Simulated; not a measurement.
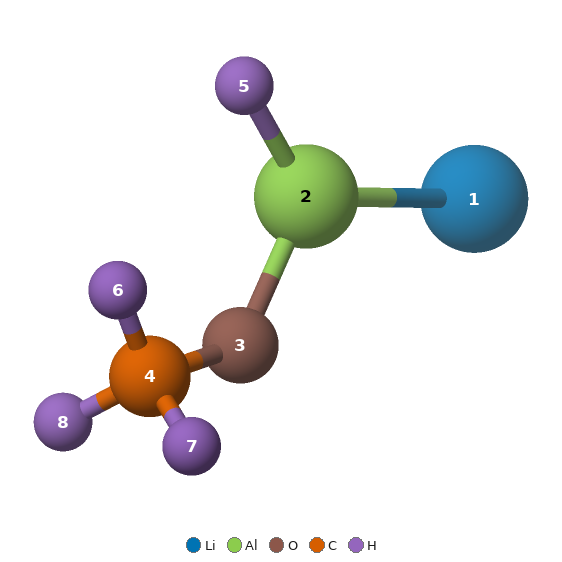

Numbered structure. The geometry was computed by an optimisation with PBE0-D4/def2-TZVP. No frequency run is at hand to confirm it as a minimum.

**Describe the coordination of atom 4.**

C4 has 4 neighbours (O3 at 1.39, H6 at 1.10, H7 at 1.10, H8 at 1.10 Å); the arrangement is tetrahedral.

**Describe the coordination of atom 3.**

O3 has 2 neighbours (Al2 at 1.72, C4 at 1.39 Å); the arrangement is bent.

**Describe the coordination of atom 2.**

Al2 has 3 neighbours (Li1 at 2.62, O3 at 1.72, H5 at 1.63 Å); the arrangement is trigonal planar.

**What is the dihedral angle Li1–Al2–O3–C4?**

180° in size, that is anti.

The PBE0-D4/def2-TZVP relaxation behind this (8 atoms in its input) took 34 s on 2 threads of Intel Xeon Platinum 8375C. The host was shared, and the program was a development build.
